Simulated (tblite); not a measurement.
**Energy and gradient calculation, with input and output: AlH$_{2}$SeOF**

AlH$_{2}$SeOF, multiplicity 3, SMILES [OH][Al]([F])[SeH], computed with GFN2-xTB, U-SCC (tblite 0.8.0).

The geometry is that of the parent species in another charge or spin state. The geometry comes from this level: GFN2-xTB.

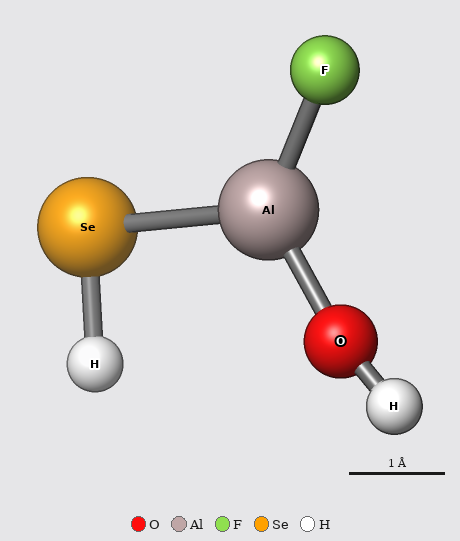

Figure 1. The input geometry (ball-and-stick view, seen at a tilt). Sticks mark near contacts. Bond lengths as drawn: Al–F 1.65 Å, Al–O 1.64 Å, Al–Se 2.29 Å, H–O 0.95 Å and H–Se 1.44 Å.

Summary

| quantity | value |
| --- | --- |
| outcome | converged |
| total energy | −14.101847 hartree |
| basis functions | 28 |
| largest force | 3.739 eV/Å |
| dipole moment | 4.03 D |
| hardware | 1 thread of Intel Xeon @ 2.50GHz (Skylake/Cascade Lake), 189 GiB of memory available, shared host |
| peak memory | 0.067 GiB |

Input file (run.py)
```python
import json
import numpy as np
from tblite.interface import Calculator
from tblite.interface import symbols_to_numbers

symbols = list(map(str, np.loadtxt("input.xyz", skiprows=2, usecols=0, dtype=str, ndmin=1)))
numbers = np.array(symbols_to_numbers(symbols))
positions = np.loadtxt("input.xyz", skiprows=2, usecols=(1, 2, 3), ndmin=2) / 0.529177210903

xtb = Calculator("GFN2-xTB", numbers, positions, charge=0, uhf=2)
xtb.set("verbosity", 0)
xtb.set("accuracy", 0.1)
xtb.add("spin-polarization", 1.0)
wfn = xtb.singlepoint()

print(f"total energy: {wfn.get('energy') * 2625.4996:.8f} kJ/mol")
eps = np.atleast_2d(wfn.get("orbital-energies")) * 27.211386
occ = np.atleast_2d(wfn.get("orbital-occupations"))
filled = occ.sum(axis=0) if eps.shape[0] == 1 else occ[0]
homo = np.nonzero(filled > 0.5)[0].max()
print(f"HOMO {eps[0, homo]:.4f} eV")
if homo + 1 < eps.shape[1]:
    print(f"LUMO {eps[0, homo + 1]:.4f} eV, gap {eps[0, homo + 1] - eps[0, homo]:.4f} eV")
mu = wfn.get("dipole") * 2.541746
print(f"dipole: {np.linalg.norm(mu):.4f} D, components " + " ".join(f"{c:.4f}" for c in mu))
q = wfn.get("charges")
g = wfn.get("gradient")
print("atom     charge      dE/dx        dE/dy        dE/dz   (Eh/bohr)")
for i, s in enumerate(symbols):
    print(f"{s:<2}{i + 1:<3} {q[i]:9.4f} {g[i, 0]:12.7f} {g[i, 1]:12.7f} {g[i, 2]:12.7f}")
print(f"gradient norm {np.linalg.norm(g):.6f} Eh/bohr")
out = {k: np.asarray(wfn.get(k)).tolist() for k in ("energy", "gradient", "charges", "dipole", "orbital-energies", "orbital-occupations")}
out.update(symbols=symbols, positions=(positions * 0.529177210903).tolist())
json.dump(out, open("results.json", "w"))
```

File input.xyz
```
6

O      1.111050     0.300950    -0.665520
Al     0.129620    -0.583250     0.303390
F      0.640970    -2.016060     0.947300
Se    -1.961820     0.241520     0.724720
H      1.803270     0.672620    -1.192450
H     -1.723090     1.384210    -0.117450
```

Launched with:
```bash
python run.py
```

Output
```
total energy: -37024.39273936 kJ/mol
HOMO -7.3095 eV
LUMO -5.8244 eV, gap 1.4851 eV
dipole: 4.0255 D, components -1.9912 3.3047 -1.1483
atom     charge      dE/dx        dE/dy        dE/dz   (Eh/bohr)
O 1     -0.5168   -0.0061709   -0.0093382    0.0083553
Al2      0.3481   -0.0474212    0.0131220    0.0133158
F 3     -0.3035    0.0027575    0.0111665   -0.0081571
Se4      0.0662    0.0650465    0.0044382   -0.0321800
H 5      0.2843   -0.0000286   -0.0019522    0.0012544
H 6      0.1217   -0.0141834   -0.0174362    0.0174116
gradient norm 0.095353 Eh/bohr
```

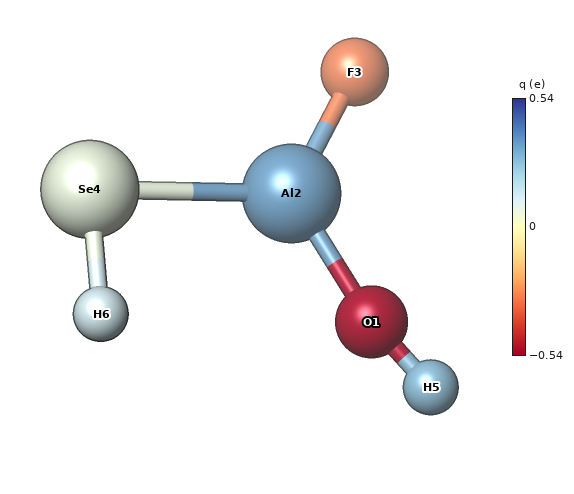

Figure 2. Mulliken charges, as the colour of each atom (ball-and-stick view, seen at a tilt; atoms are numbered from 1 in the order of the input). By element: O −0.52, Al +0.35, F −0.30, Se +0.07 and H +0.12 to +0.28 e.

Run time: the tblite run behind this (6 atoms in its input) needed 0.4 s of wall time on one thread of Intel Xeon at 2.5 GHz (Skylake/Cascade Lake). The machine was shared with other jobs.
